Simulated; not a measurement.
# States layer by layer in nine layers of SrCl₂(110)

The density of states of nine layers of SrCl₂(110), projected onto the atoms of each layer (PBEsol, 6 × 4 k-points in the plane). Symbols along the top name the layers, the dashed line is the valence edge. The brightest or darkest 1 % of values share one colour.

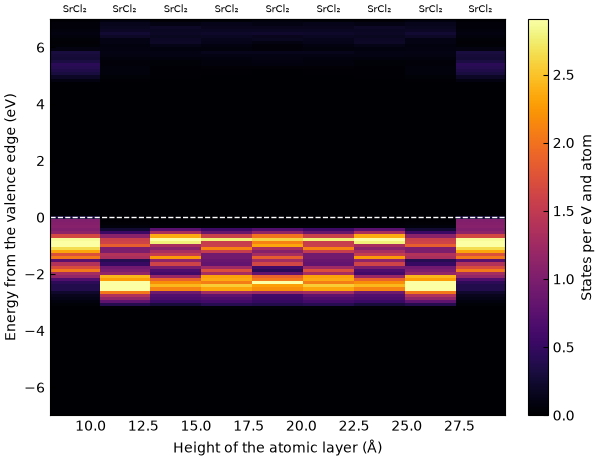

On this mesh of k-points the gap is 4.69 eV, and no layer has states in it.

Unless a measurement is named, the values are calculated.

Measured cost: 8.1 min on 4 threads of Arm Neoverse V1, shared host (relaxation of atoms and DOS, PBEsol, SrCl2, 27 atoms, k-mesh 6×4×1, cutoff 420 eV).
